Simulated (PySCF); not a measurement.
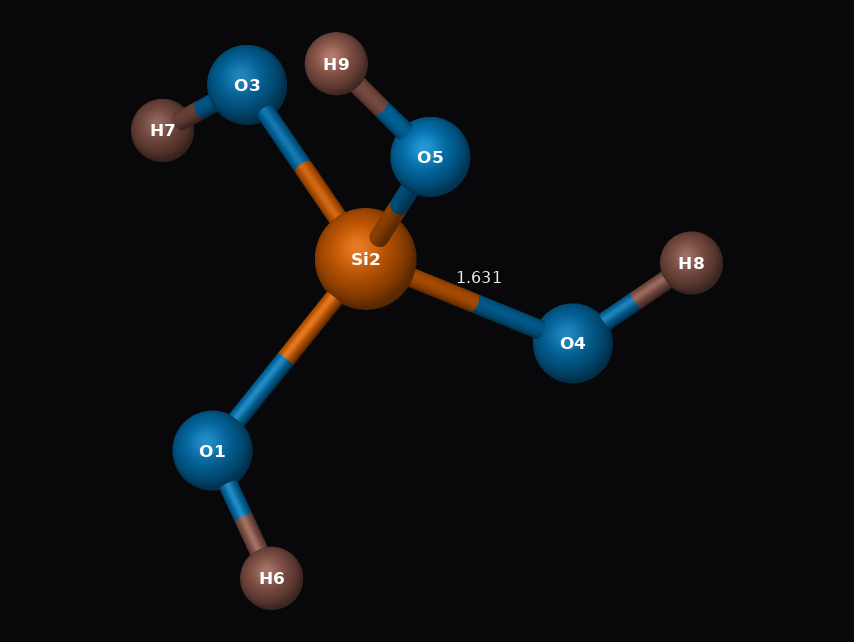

Bond lengths are marked in Å; every bond is drawn as one stick. The computed structure is the end point of a PBE0-D3(BJ)/def2-TZVP optimisation. No frequency run is at hand to confirm it as a minimum.

**Assign a bond order to each marked bond.**

Si2–O4 single.

**Write the SMILES.**

O[Si](O)(O)O

The PBE0-D3(BJ)/def2-TZVP geometry optimisation behind this (9 atoms in its input) took 99 s on one thread of Arm Neoverse V1, with a peak memory of 0.7 GiB. The host was shared with other jobs, which can slow a run.
